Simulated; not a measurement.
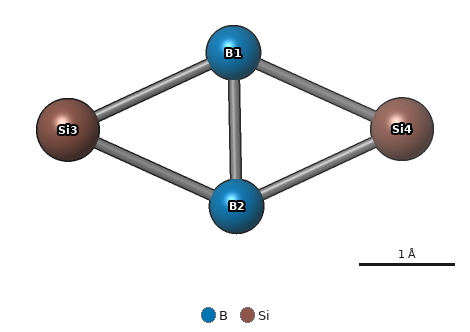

Fig. 1: The input geometry of run A (ball-and-stick view, seen on its broad side; atoms are numbered from 1 in the order of the input). Bond lengths as drawn: B–B 1.62 Å and B–Si 1.93 to 1.95 Å.

**Two runs on B$_{2}$Si$_{2}$**

System: B$_{2}$Si$_{2}$, multiplicity 5.
Method of run A: UKS B3LYP-D4/def2-TZVP.

The geometry: B3LYP-D4/def2-TZVP start. Text and figures count atoms from 1; the logs count them from 0 in places.

**Input file, run A**
```yaml
crystal:
  periodic: [false, false, false]
  atoms:
    - {symbol: B, position_ang: [0.655220, 0.469787, 0.059905]}
    - {symbol: B, position_ang: [-0.655338, -0.470059, -0.060000]}
    - {symbol: Si, position_ang: [-0.974413, 1.443490, -0.277544]}
    - {symbol: Si, position_ang: [0.974531, -1.443208, 0.277648]}
basis:
  gaussian: {orbitals: def2-TZVP}
magnetization: {spin_polarized: true, initial_magnetization: 4}
hamiltonian: {xc: {name: B3LYP}, dispersion: d4}
scf: {lower_state_search: "off"}
output: {orbitals: {seedname: orbitals}}
relax: {f_tol: 0.02, max_steps: 100}
```

Command:
```bash
dft run in.yaml --threads 4 --pin off --events-out ev --progress --plain --max-ram 3916MiB
```

Hardware: 4 threads of Arm Neoverse V2, 23 GiB of memory available, shared host.

**Output, shortened to warnings, some set-up lines, iterations and results (run A)**
```
[...]
mean field evaluation 1: about -17093.2257 eV, gradient 3.7e1 eV
mean field evaluation 2: about -17068.5658 eV, gradient 6.5e1 eV
mean field evaluation 4: about -17102.1819 eV, gradient 1.4e0 eV
mean field evaluation 8: about -17102.1921 eV, gradient 1.3e-1 eV
mean field evaluation 16: about -17102.2472 eV, gradient 2.2e-4 eV
relax step   1: F+E_penalty+E_count = -17102.49705304 eV  Δ(F+E_penalty+E_count) = +0.000e0 eV  max|allowed force component| = 6.764e-1 eV/Å  Δτ_max = 0.0000 Å  (18 SCF …
relax step   2: F+E_penalty+E_count = -17102.51009352 eV  Δ(F+E_penalty+E_count) = -1.304e-2 eV  max|allowed force component| = 3.930e-1 eV/Å  Δτ_max = 0.0081 Å  (25 SCF …
mean field evaluation 32: about -17102.2680 eV, gradient 9.0e-2 eV
relax step   3: F+E_penalty+E_count = -17102.51707074 eV  Δ(F+E_penalty+E_count) = -6.977e-3 eV  max|allowed force component| = 2.104e-2 eV/Å  Δτ_max = 0.0118 Å  (25 SCF …
relax step   4: F+E_penalty+E_count = -17102.51708921 eV  Δ(F+E_penalty+E_count) = -1.847e-5 eV  max|allowed force component| = 1.286e-3 eV/Å  Δτ_max = 0.0008 Å  (17 SCF …
Total energy: -17102.51729345 eV, -628.5059180317 hartree
Atom 0 at     0.675604     0.471183     0.062987 Å, force    -0.000764    -0.000740    -0.000054 eV/Å
Atom 1 at    -0.675637    -0.471208    -0.062983 Å, force     0.000849     0.000967     0.000045 eV/Å
Atom 2 at    -0.986623     1.452220    -0.280253 Å, force    -0.000974     0.001059    -0.000243 eV/Å
Atom 3 at     0.986655    -1.452185     0.280258 Å, force     0.000889    -0.001286     0.000252 eV/Å
Dipole moment:     0.000012     0.000008     0.000001 e Å
Checks for a lower state left out: stability, starts, cluster_reference, orbital_swaps, neighbouring_geometries, increment
```

The input of run B differs as follows (lines with − go, lines with + come):
```diff
-magnetization: {spin_polarized: true, initial_magnetization: 4}
+magnetization: {spin_polarized: true, initial_magnetization: 2}
```

What does this change do to the results?

With the same method and basis, run B lies 37.2 kcal/mol lower. The HOMO goes from −4.96 to −5.97 eV. The LUMO goes from −5.00 to −4.64 eV. Where the LUMO lies below the HOMO, the two belong to different spins, or the levels aren't filled from the bottom.

**Output, shortened to warnings, some set-up lines, iterations and results (run B)**
```
[...]
mean field evaluation 1: about -17090.8489 eV, gradient 4.4e1 eV
mean field evaluation 2: about -17038.4695 eV, gradient 8.5e1 eV
mean field evaluation 4: about -17103.4064 eV, gradient 2.3e0 eV
mean field evaluation 8: about -17103.4391 eV, gradient 3.9e-2 eV
mean field evaluation 16: about -17103.4911 eV, gradient 6.8e-4 eV
relax step   1: F+E_penalty+E_count = -17104.06663209 eV  Δ(F+E_penalty+E_count) = +0.000e0 eV  max|allowed force component| = 7.505e-1 eV/Å  Δτ_max = 0.0000 Å  (64 SCF …
mean field evaluation 32: about -17103.8715 eV, gradient 9.8e-2 eV
relax step   2: F+E_penalty+E_count = -17104.11983352 eV  Δ(F+E_penalty+E_count) = -5.320e-2 eV  max|allowed force component| = 2.747e-1 eV/Å  Δτ_max = 0.0285 Å  (27 SCF …
relax step   3: F+E_penalty+E_count = -17104.12886165 eV  Δ(F+E_penalty+E_count) = -9.028e-3 eV  max|allowed force component| = 4.442e-2 eV/Å  Δτ_max = 0.0174 Å  (25 SCF …
relax step   4: F+E_penalty+E_count = -17104.12893340 eV  Δ(F+E_penalty+E_count) = -7.175e-5 eV  max|allowed force component| = 7.993e-3 eV/Å  Δτ_max = 0.0010 Å  (17 SCF …
Total energy: -17104.12914117 eV, -628.5651523428 hartree
Atom 0 at     0.645154     0.449738     0.060121 Å, force     0.007993     0.005668     0.000747 eV/Å
Atom 1 at    -0.645253    -0.449821    -0.060213 Å, force    -0.007758    -0.005403    -0.000714 eV/Å
Atom 2 at    -1.004048     1.478567    -0.285218 Å, force    -0.001792     0.002363    -0.000495 eV/Å
Atom 3 at     1.004147    -1.478473     0.285320 Å, force     0.001557    -0.002628     0.000462 eV/Å
Dipole moment:     0.000039     0.000034     0.000005 e Å
Checks for a lower state left out: stability, starts, cluster_reference, orbital_swaps, neighbouring_geometries, increment
```

**The two runs side by side**

```csv
quantity,run A,run B
outcome,converged,converged
total energy (hartree),−628.505918,−628.565152
HOMO (eV),−4.96,−5.97
LUMO (eV),−5.00,−4.64
dipole moment (D),0.00,0.00
⟨S²⟩,6.020,2.008
largest force (eV/Å),0.002,0.010
basis functions,136,136
wall time (shared host),5.5 s,6.5 s
```
